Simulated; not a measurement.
System: GaCu₄, space group Pm-3m (No. 221), 5 atoms in the cell.

```xyz
5
Lattice="4.4437 0.0000 0.0000 0.0000 4.4437 0.0000 0.0000 0.0000 4.4437" Properties=species:S:1:pos:R:3 pbc="T T T"
Ga    2.2218    2.2218    2.2218
Cu    0.0000    2.2218    2.2218
Cu    2.2218    0.0000    2.2218
Cu    2.2218    2.2218    0.0000
Cu    0.0000    0.0000    0.0000
```

Computed with an electronic-structure code: DFT PBE, scalar-relativistic, plane waves, PAW, no spin polarisation, 8×8×8 k mesh, 420 eV cutoff.

What will the band structure and density of states look like? The path is Γ–X–M–Γ–R–X|R–M.

A metal: 5 bands cross the Fermi level along this path. Bands cross the Fermi level on every line of the path. At M the nearest levels lie 0.90 eV below and 1.82 eV above the Fermi level. The density of states at the Fermi level is about 2.1 per eV and cell (mean within 0.25 eV), or 0.42 per atom.

The structure is an invented one, so it need not be a known or stable phase.

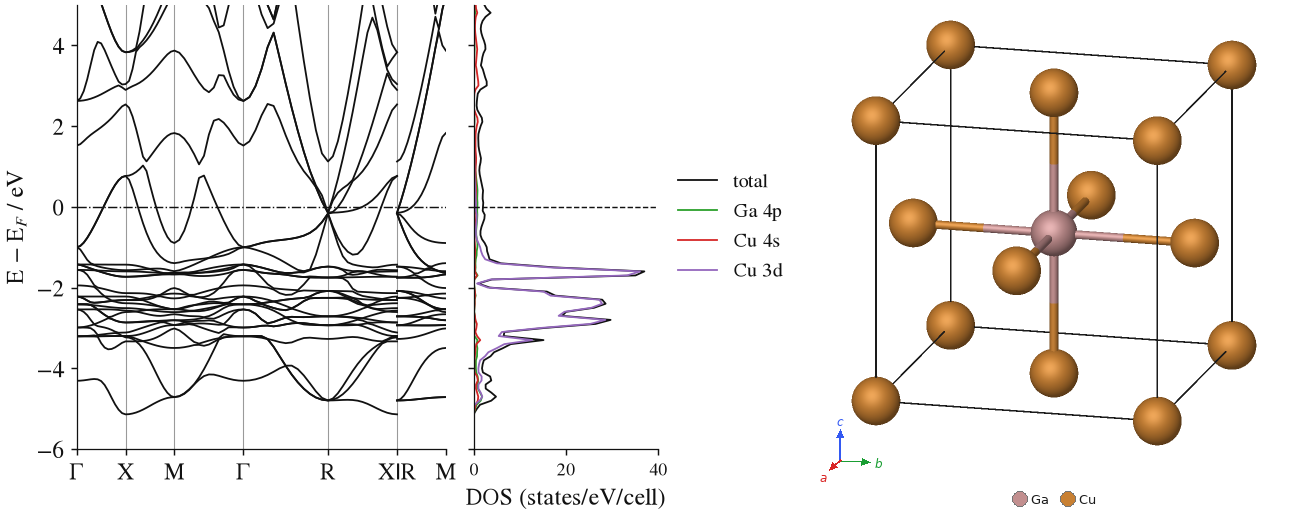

Band structure and density of states, beside the structure. Energies are counted from the Fermi level. The partial curves are projected on Löwdin-orthogonalised atomic shells; they sum to less than the total at higher energies, where shells without a projector contribute.

Run time: the PBE single point behind this (5 atoms in its input) needed 85 s (wall time) on one thread of Intel Xeon at 2.7 GHz, with a peak memory of 0.54 GiB. Launch command: `dft run input.yaml --threads 1 --pin off --max-ram 2560MiB --backend cpu --events-out ev --progress --plain --runs-dir out`. The host was shared with other jobs. The program was a development build.
